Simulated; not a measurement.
# Sb3IrN at fixed geometry

One self-consistent run on Sb3IrN (a borrowed structure type, volume estimated), nothing relaxed, to see gap or metal, charges, bonding, and the stress on the cell.

Program: an electronic-structure code. Level of theory: DFT, PBEsol, no spin polarisation, plane waves, PAW. These are calculated values, not measurements.

## (1) The system as given

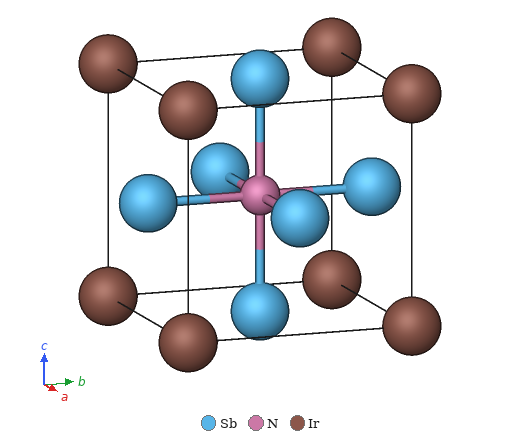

The cell, seen slightly off an axis (antimony blue, nitrogen pink, iridium brown).

Symmetry: Pm-3m, No. 221, cubic system. The conventional cell has a = 4.700 Å, b = 4.700 Å, c = 4.700 Å, α = 90.00°, β = 90.00°, γ = 90.00°. Around Sb (site symmetry 4/mmm) lie 2 N at 2.35 Å. Around N (site symmetry m-3m) lie 6 Sb at 2.35 Å. Ir (site symmetry m-3m) has 12 Sb at 3.32 Å as nearest neighbours.

As a file:

```
CELL_PARAMETERS angstrom
4.69965 0.00000 0.00000
0.00000 4.69965 0.00000
0.00000 0.00000 4.69965
ATOMIC_POSITIONS crystal
Sb 0.50000 0.50000 0.00000
Sb 0.00000 0.50000 0.50000
Sb 0.50000 0.00000 0.50000
N 0.50000 0.50000 0.50000
Ir 0.00000 0.00000 0.00000
```

Its first density is an earlier solution for the same cell, read from a checkpoint.

## (2) Self-consistent run

The input, input.yaml:

```yaml
crystal:
  lattice:
    - [4.699647, 0.0, 0.0]
    - [0.0, 4.699647, 0.0]
    - [0.0, 0.0, 4.699647]
  atoms:
    - { symbol: Sb, position: [0.5, 0.5, 0.0] }
    - { symbol: Sb, position: [0.0, 0.5, 0.5] }
    - { symbol: Sb, position: [0.5, 0.0, 0.5] }
    - { symbol: "N", position: [0.5, 0.5, 0.5] }
    - { symbol: Ir, position: [0.0, 0.0, 0.0] }
  symmetry: { tolerance: 0.0003 }
kpoints:
  mp_grid: { grid: [7, 7, 7], shift: [0, 0, 0] }
  band_path:
    path:
      - [0.0, 0.0, 0.0]
      - [0.0, 0.5, 0.0]
      - [0.5, 0.5, 0.0]
      - [0.0, 0.0, 0.0]
      - [0.5, 0.5, 0.5]
      - [0.0, 0.5, 0.0]
      - [0.5, 0.5, 0.5]
      - [0.5, 0.5, 0.0]
    npoints: 20
magnetization:
  spin_polarized: false
scf:
  occupations: { method: fermi_dirac, width: 0.0114 }
  lower_state_search: "off"
  max_iter: 200
hamiltonian:
  pseudopotentials: { kind: paw }
  xc: pbesol
basis:
  ecutwfc: 420
  fft_grid_basis: typed
output:
  forces: true
  stress: true
  eigenvalues: true
  bader: true
  populations: true
  elf: true
  write_potential: true
  volumetric_format: npy
  dos:
    e_range: [-12, 8]
    de: 0.05
    projected: { site_lists: { Ir: [Ir], "N": ["N"], Sb: [Sb] } }
  write_density: true
checkpoint:
  read: saved_state
```

The run is started by

```bash
$ dft run input.yaml --threads 1 --pin off --max-ram 2560MiB --backend cpu --events-out ev --progress --plain --runs-dir out
```

The program printed:

```text
Warning: checkpoint.read: basis.xc_grid differs: saved 1, current 2 (points along each axis for each point of the dense box; where the key is left out runs that use forces, runs that use the stress, dielectric runs by a finite field, finite-displacement phonons, runs of phonons.displacement_patterns under a GGA or a meta-GGA, phonons by method: dfpt, dielectric runs by the response, runs on support functions, runs on PAW files under a meta-GGA or a hybrid on one, runs at kind: all_electron or under a hybrid on a GGA, runs under a text's formulas of a gradient, and runs on PAW files that evaluate rPW86 or Becke's exchange or LYP's correlation can take a finer level, which can go by the root key accuracy; a number is taken as typed: the saved number, typed, holds this deck to the state's level, where the deck is accepted there); the SCF iterates at this deck's level from the saved density; a trajectory continued from that state goes on on another energy surface; basis.xc_grid: 1, typed and accepted, keeps it on the saved one
Warning: RAYON_NUM_THREADS=1 ignored (pool sized by the plan → 1); use --threads N
Engine: dft, aarch64-unknown-linux-gnu
Pseudopotentials: kind: paw
Pseudopotential: Sb, paw, valence charge 15, recommended cutoff 420 eV (normal), Sb.paw
Pseudopotential: N, paw, valence charge 5, recommended cutoff 420 eV (normal), N.paw
Pseudopotential: Ir, paw, valence charge 17, recommended cutoff 420 eV (normal), Ir.paw
Functional definition: PBEsol
  exchange = pbesol_x
  correlation = pbesol_c
Crystal: 5 atoms, lattice volume = 103.800 Å³
Basis set: ecut = 420 eV, 2007 PW (Γ), exchange–correlation on 64×64×64 points (8 copies of the dense FFT grid, shifted against one another)
Bands: 41, of which v1, the nominal top of the filled ones, is band 34 counted from 1 (33 counted from 0)
Symmetry: 48 space group operations
Space group: Pm-3m (ITA 221), of the structure as read, at distance tolerance 1.4e-3 Å
k-points: 20 of 343
Non-local potential: Sb, projectors of the file, l = 0: 2, l = 1: 2, l = 2: 2, l = 3: 2
Non-local potential: N, projectors of the file, l = 0: 2, l = 1: 2, l = 2: 1
Non-local potential: Ir, projectors of the file, l = 0: 3, l = 1: 2, l = 2: 2, l = 3: 1
PAW form: soft (Blöchl's): semilocal exchange-correlation on the pseudo side does not see the compensation charge
PAW frozen core: Sb, regenerated for the run's functional, and the local potential with it (the file was generated under x = pbe(κ = 0.804, μ = 0.2195149727645171), c = pbe(β = 0.06672455060314922))
PAW frozen core: N, regenerated for the run's functional, and the local potential with it (the file was generated under x = pbe(κ = 0.804, μ = 0.2195149727645171), c = pbe(β = 0.06672455060314922))
PAW frozen core: Ir, regenerated for the run's functional, and the local potential with it (the file was generated under x = pbe(κ = 0.804, μ = 0.2195149727645171), c = pbe(β = 0.06672455060314922))
PAW one-centre angular grid: Sb, 590 points (default); XC on 64 Gauss nodes
PAW one-centre angular grid: N, 110 points (default); XC on 64 Gauss nodes
PAW one-centre angular grid: Ir, 590 points (default); XC on 64 Gauss nodes
Initial density: read from a saved state, or passed on in memory by an earlier SCF of this step, an earlier step, the calling program or the single point that the run made first
Initial wavefunctions: pseudopotential atomic-orbital guess
Functional: x = pbesol(κ = 0.804, μ = 0.12345679012345678), c = pbesol(β = 0.046)
iter 1 solved again at ethr=3.38e-5 eV; its pass at ethr=3.10e-3 eV (dr2=2.26e-2 eV) is discarded
SCF iter   1: F=—  HF=-31397.706489 eV  |F-HF|=—  |Δ(HF+E_count)|=         —  Δρ=3.09e-3  dr2=2.44e-2  ethr=3.38e-5  ⟨swp⟩=2.2  Hψ=4584  notcnv=0
preconditioner: auto → Kerker (q_TF=auto, 2.536 Å⁻¹)  [metal: Δε(μ)=0.009 eV  Ē_g=7.689 eV  σ=0.011 eV  W_gap=0.20  n_scr=26 (ndim 8)  ℏωp=19.6 eV  f_vac=0.000  D(μ)=7.32/eV (n_scr^D=80)]
SCF iter   2: F=—  HF=-31397.704255 eV  |F-HF|=—  |Δ(HF+E_count)|=   2.23e-3  Δρ=1.89e-3  dr2=1.15e-2  ethr=3.38e-5  ⟨swp⟩=1.0  Hψ=820  notcnv=0
SCF iter   3: F=—  HF=-31397.701940 eV  |F-HF|=—  |Δ(HF+E_count)|=   2.31e-3  Δρ=3.79e-4  dr2=2.92e-4  ethr=1.72e-5  ⟨swp⟩=2.0  Hψ=1059  notcnv=0
SCF iter   4: F=—  HF=-31397.701882 eV  |F-HF|=—  |Δ(HF+E_count)|=   5.87e-5  Δρ=7.52e-5  dr2=7.10e-6  ethr=4.36e-7  ⟨swp⟩=2.0  Hψ=1075  notcnv=0
SCF iter   5: F=—  HF=-31397.701851 eV  |F-HF|=—  |Δ(HF+E_count)|=   3.10e-5  Δρ=2.45e-5  dr2=9.58e-7  ethr=1.06e-8  ⟨swp⟩=2.5  Hψ=1202  notcnv=0
SCF iter   6: F=-31397.701851 eV  HF=-31397.701851 eV  |F-HF|=2.26e-8  |Δ(HF+E_count)|=   1.35e-7  Δρ=7.73e-6  dr2=6.54e-8  ethr=1.49e-10  ⟨swp⟩=6.7  Hψ=5327  notcnv=0
SCF 1 converged in 6 iterations: F = -31397.701851 eV  dr2 = 6.54e-8
NSCF: frozen V_eff on 141 k-points
SCF converged after 6 iterations
Free energy (F): -31397.701851 eV
Harris-Foulkes:  -31397.701851 eV  (|F-HF|=2.26e-8)
Internal energy: -31397.699649 eV  (E = F + TS)
E sigma→0 (E₀):  -31397.700750 eV
Entropy (-TS):   -0.002202 eV (-0.440 meV/atom)
Fermi energy:    12.445637 eV
--- Per-component energies (eV) ---
  E_band       = -639.216015
  E_kinetic    = 1367.167994
  E_local      = -5959.677745  (includes V_loc(G=0)·N_el)
  E_nonlocal   = 1214.585451
  E_hartree    = 2564.712397
  E_xc         = -734.526328
  E_vxc        = -660.124136  (∫ρ·V_xc dr)
  E_paw        = -22707.190963  (= ΣΔE_a)
  E_vpaw       = -1730.599330  (= ΣTr[D̂ρ^β])
  E_aug_tail   = 0.000145  (compensation charges beyond the density's cutoff)
  E_ewald      = -7144.059555
  E_core_change = 1.288955  (= ΣΔE_core)
  E_smearing   = -0.002202  (= −TS)
  E_closure    = 0.000000  (closes the sum)
  Σ components = -31397.701851   (vs F -31397.701851, Δ=0.00e0)
--- Forces (eV/Å), atoms counted from 1 ---
  atom   1  Sb     0.00000000    -0.00000000     0.00000000
  atom   2  Sb     0.00000000    -0.00000000     0.00000000
  atom   3  Sb     0.00000000    -0.00000000    -0.00000000
  atom   4  N      0.00000000    -0.00000000    -0.00000000
  atom   5  Ir    -0.00000000    -0.00000000    -0.00000000
  max |Σ_I F_I| component: 1.43e-28 eV/Å
--- Stress (GPa, compression-positive) ---
      -10.217382       0.000000       0.000000
        0.000000     -10.217382       0.000000
        0.000000       0.000000     -10.217382
  P = ⅓ Tr σ = -10.2174 GPa (-102.174 kbar)
--- Band table (eV; the first three rows and the last of 20) ---
  k-point 0: bands = ["-78.6134", "-35.4481", "-35.4481", "-35.4481", "-16.7015", "-16.6681", "-16.6681", "-16.6681", "-16.5799", "-16.5799", "-16.5642", "-16.5642", "-16.5408", "-16.5408", "-16.5408", "-16.5261", "-16.5261", "-16.5261", "-16.4974", "-3.2210", "3.6205", "5.0879", "5.0879", "6.1248", "6.1248", "6.1248", "11.1333", "11.1333", "11.1333", "11.4568", "11.4568", "12.1690", "12.1690", "12.1690", "13.3330", "13.4459", "13.4459", "13.4459", "18.9917", "18.9917", "18.9917"]
  k-point 1: bands = ["-78.6134", "-35.4482", "-35.4481", "-35.4481", "-16.6957", "-16.6678", "-16.6620", "-16.6620", "-16.5843", "-16.5798", "-16.5640", "-16.5612", "-16.5473", "-16.5473", "-16.5408", "-16.5264", "-16.5261", "-16.5261", "-16.5003", "-3.1716", "3.3268", "4.4250", "5.1428", "6.1827", "6.1827", "7.4236", "10.9657", "10.9657", "11.0214", "11.1413", "11.3118", "11.5255", "12.0713", "12.0713", "13.5892", "13.5892", "13.7461", "14.3485", "18.7503", "18.9362", "18.9866"]
  k-point 2: bands = ["-78.6134", "-35.4483", "-35.4481", "-35.4481", "-16.6807", "-16.6670", "-16.6448", "-16.6448", "-16.5964", "-16.5796", "-16.5654", "-16.5654", "-16.5634", "-16.5532", "-16.5408", "-16.5271", "-16.5261", "-16.5261", "-16.5078", "-3.0515", "2.5199", "4.2793", "5.2773", "6.3219", "6.3219", "9.3243", "10.2963", "10.3628", "10.7193", "10.7193", "11.1595", "11.6366", "11.6366", "11.7335", "14.1014", "14.1014", "14.1481", "15.7282", "17.0495", "18.8117", "19.0269"]
  k-point 19: bands = ["-78.6134", "-35.4483", "-35.4483", "-35.4483", "-16.6502", "-16.6451", "-16.6451", "-16.6138", "-16.6138", "-16.6095", "-16.5900", "-16.5845", "-16.5845", "-16.5537", "-16.5193", "-16.5193", "-16.5157", "-16.5156", "-16.5156", "-2.5030", "2.6670", "2.7048", "2.7048", "8.0119", "8.2229", "8.2229", "10.6585", "11.0100", "11.0100", "11.1394", "11.5625", "11.5625", "12.3376", "12.4768", "12.4768", "13.6522", "16.1031", "16.1031", "16.5581", "16.7163", "16.7163"]
--- Löwdin populations: 5 sites ---
  site symbol       q [e]
     0     Sb     14.5780
     1     Sb     14.5780
     2     Sb     14.5780
     3      N      5.9303
     4     Ir     16.9458
  spilling = 0.005818 (of n_electrons = 67.000000)
--- Bader charges: 5 sites ---
  site symbol  charge [e]  shift [e]
     0     Sb      0.7141     0.0007
     1     Sb      0.7141     0.0007
     2     Sb      0.7141     0.0007
     3      N     -1.4839     0.0021
     4     Ir     -0.6583     0.0000
  estimated error of the sums over rays = 5.3e-4 e
```

Wall time 50 s (1 thread of Arm Neoverse V2, shared host); peak memory 0.6 GiB.

## (3) Forces on the atoms, stress on the cell

All forces vanish by the symmetry of the sites.

Diagonalising the stress gives -10.22, -10.22, -10.22 GPa, so P = -10.22 GPa (positive in compression).

## (4) Bands along the path

bands.tsv at the labelled points (eV, zero at the Fermi level):

| point | band 32 | band 33 | band 34 | band 35 | band 36 | band 37 |
| --- | --- | --- | --- | --- | --- | --- |
| Γ | -0.28 | -0.28 | -0.28 | 0.89 | 1.00 | 1.00 |
| X | -1.30 | -1.27 | 0.23 | 1.93 | 2.09 | 2.24 |
| M | -0.75 | -0.18 | -0.18 | 1.49 | 1.49 | 1.61 |
| Γ | -0.28 | -0.28 | -0.28 | 0.89 | 1.00 | 1.00 |
| R | -0.89 | 0.23 | 0.37 | 0.37 | 0.37 | 3.42 |
| X | -1.30 | -1.27 | 0.23 | 1.93 | 2.09 | 2.24 |
| R | -0.89 | 0.23 | 0.37 | 0.37 | 0.37 | 3.42 |
| M | -0.75 | -0.18 | -0.18 | 1.49 | 1.49 | 1.61 |

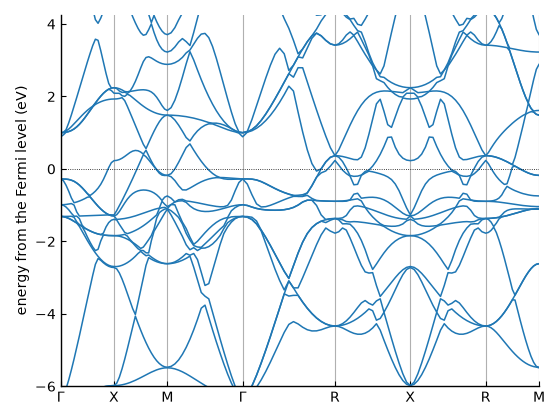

Bands along the path (those far from the Fermi level are not drawn).

## (5) Density of states

States per cell by energy window, from dos.tsv and pdos.tsv (tetrahedra; eV from the Fermi level):

| from | to | total | Ir s | Ir d | N p | Sb s | Sb p |
| --- | --- | --- | --- | --- | --- | --- | --- |
| -8.0 | -7.0 | 0.90 | 0.00 | 0.03 | 0.05 | 0.71 | 0.05 |
| -7.0 | -6.0 | 0.14 | 0.00 | 0.00 | 0.06 | 0.00 | 0.07 |
| -6.0 | -5.0 | 1.40 | 0.02 | 0.04 | 0.56 | 0.07 | 0.64 |
| -5.0 | -4.0 | 2.34 | 0.19 | 0.12 | 0.45 | 0.26 | 1.25 |
| -4.0 | -3.0 | 1.98 | 0.11 | 0.27 | 0.26 | 0.17 | 1.11 |
| -3.0 | -2.0 | 3.88 | 0.13 | 1.19 | 0.67 | 0.26 | 1.52 |
| -2.0 | -1.0 | 5.87 | 0.18 | 3.55 | 0.80 | 0.22 | 0.98 |
| -1.0 | 0.0 | 5.37 | 0.09 | 2.81 | 0.57 | 0.34 | 1.39 |
| 0.0 | 1.0 | 1.32 | 0.07 | 0.55 | 0.07 | 0.10 | 0.46 |
| 1.0 | 2.0 | 3.22 | 0.17 | 0.72 | 0.10 | 0.06 | 1.97 |
| 2.0 | 3.0 | 3.33 | 0.29 | 0.42 | 0.19 | 0.10 | 2.08 |
| 3.0 | 4.0 | 2.33 | 0.35 | 0.10 | 0.16 | 0.06 | 1.50 |

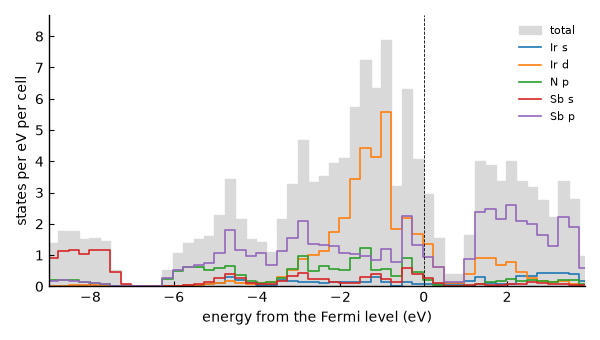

Total and projected density of states, in bins of 0.25 eV.

## (6) How the electrons are shared

Gathered by element (positive charge: electrons given up):

| element | atoms | Bader charge (e) | Bader volume (Å³) | Löwdin charge (e) |
| --- | --- | --- | --- | --- |
| Sb | 3 | +0.71 | 21.8 | +0.42 |
| N | 1 | -1.48 | 11.4 | -0.93 |
| Ir | 1 | -0.66 | 27.1 | +0.05 |

Löwdin charges rest on a small set of atomic orbitals that misses 0.6 % of the electrons, so they need not add up to the cell's charge and can differ from Bader's even in sign.

## (7) Fields in real space

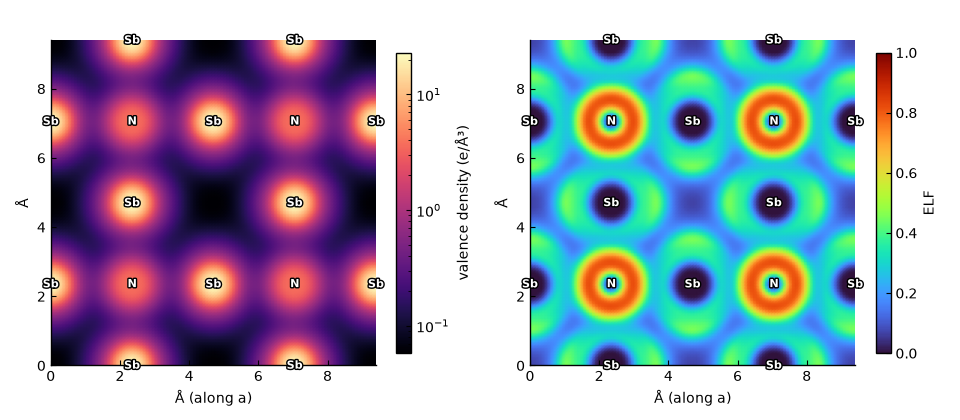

Valence density (left, log scale) and ELF (right) in the plane spanned by a and c at height 0.500 along b (axes of the input's cell); atoms within 0.2 Å are lettered, 2×2 cells. These are the smooth PAW fields, not the true ones near the nuclei.

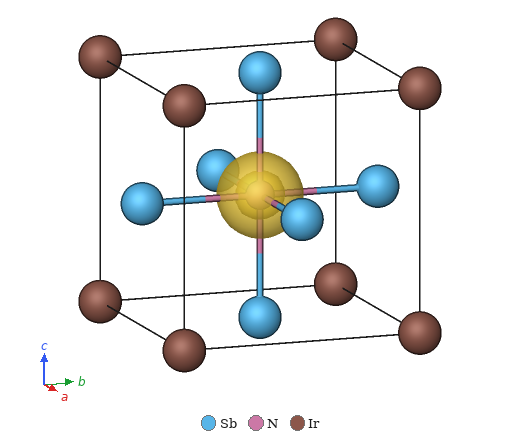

Surface of ELF = 0.73 in one cell.

Along short contacts, where the density is least:

| contact | length (Å) | minimum at (fraction) | density (e/Å³) | ELF |
| --- | --- | --- | --- | --- |
| Sb1–N4 | 2.350 | 0.53 | 0.451 | 0.35 |
| Ir5–Sb1 | 3.323 | 0.50 | 0.178 | 0.36 |

## (8) What came out

| quantity | value |
| --- | --- |
| largest force | 0.000 eV/Å |
| pressure | -10.2 GPa |
| formation energy (elements from separate runs) | 0.81 eV/atom |
| character | metal |
| density of states, mean within 0.25 eV of the Fermi level | 3.5 per eV per cell |
| Bader charges | Sb +0.71, N -1.48, Ir -0.66 e |

What this shows: Bands cross the Fermi level: a metal; within 0.25 eV of the Fermi level the density of states averages 3.5 per eV per cell, mostly Ir d (42 %) and Sb p (34 %). Set against separate runs on the elements (Sb A7 rhombohedral, N2 molecule, Ir fcc), it forms at 0.81 eV per atom, so at this geometry it is not bound against them. The pressure of -10.2 GPa says the cell is too large. By Bader's partition Sb gives up most (+0.71 e) and N takes most (-1.48 e).

Caveats: an odd count of electrons without spin polarisation forces a partly filled band.
